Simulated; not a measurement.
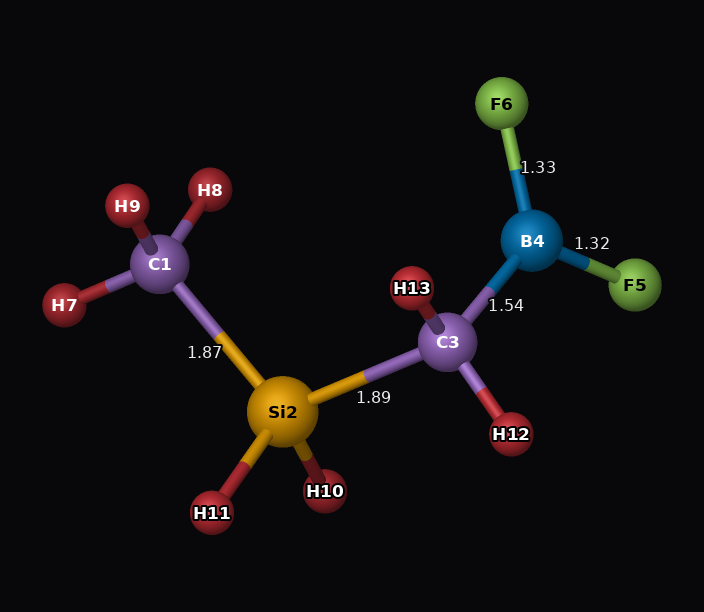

Bond lengths are marked in Å; every bond is drawn as one stick. The computed structure is the end point of a PBE0-D4/def2-TZVP optimisation. No frequency run is at hand to confirm it as a minimum.

Q: Which of the marked bonds are single, double, triple or aromatic?

A: C1–Si2 single; Si2–C3 single; C3–B4 single; B4–F5 single; B4–F6 single.

Q: Give the structure as SMILES.

A: C[SiH2]CB(F)F

The PBE0-D4/def2-TZVP relaxation behind this took 25 s of wall time on one NVIDIA H100 GPU, with 2 threads of AMD EPYC 7R13. Shared host and GPU; development build.
